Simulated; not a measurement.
# Electron bands of PtSe₂

Two layers of PtSe₂; a = 3.740 Å in the plane. These bands were computed with PBE (a plane-wave cutoff of 420 eV and 6 × 6 × 1 k-points). Dots are the computed points. Zero is the top of the valence band.

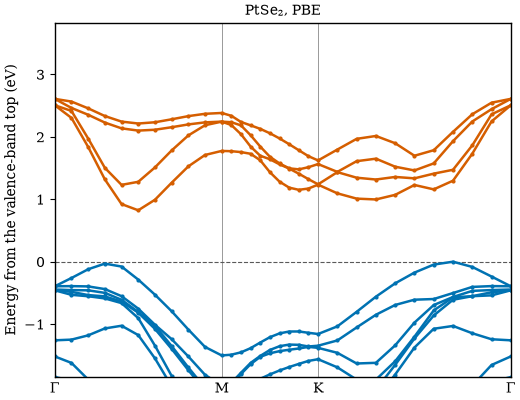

**Where on the path does the valence band peak?** Between Γ and K (about 30 % of the way from Γ).

**Where does the lowest empty state lie?** Between Γ and M (about 50 % of the way from Γ).

**Is the gap on this path direct, and how large is it?** Indirect, 0.82 eV; the smallest vertical gap is 1.00 eV.

Spin–orbit coupling is left out.

The run (SCF and bands, PBE, PtSe2, 6 atoms, k-mesh 6×6×1, cutoff 420 eV) took 2.5 s on 1 × NVIDIA GB200 (shared by up to 2 runs) with 32 threads of Arm Neoverse V2, shared host.
